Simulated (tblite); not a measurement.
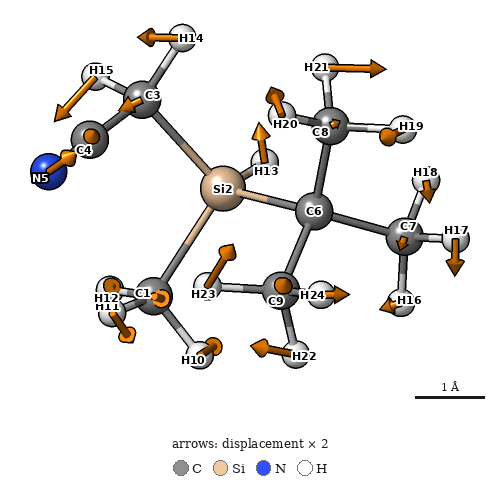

A relaxation of C7H15NSi. The starting structure is drawn; orange arrows show the displacements, 2 times their true length. The two geometries are superimposed by the best rigid fit.

Style: ball-and-stick. Shown at a tilt.

Method: GFN2-xTB geometry optimisation, gas phase in tblite 0.8.0. 

**What did the optimiser do to the structure, and how much energy did it gain?**

The energy falls by 57.6 kJ/mol in 107 geometry steps. The largest move after the best rigid fit is that of H23, 0.53 Å. By element the largest moves are H 0.53 Å, N 0.36 Å, C 0.28 Å, Si 0.03 Å. Some distances before and after: Si2–C3 1.882 → 1.930 Å, Si2–C6 1.881 → 1.923 Å, C3–H14 1.125 → 1.090 Å, Si2–H13 1.442 → 1.476 Å. Bond angles that change, for instance: C3–Si2–H13 113.4° → 104.6°, C6–C7–H17 106.1° → 110.3°, C8–C6–C9 112.6° → 108.6°. Among other motions, groups turn about C6–C8 by about 20°.

The GFN2-xTB geometry optimisation behind this (24 atoms in its input) needed 1.9 s of wall time on one thread of Arm Neoverse N1, with a peak memory of 0.18 GiB. The host was shared with other jobs, which can slow a run.
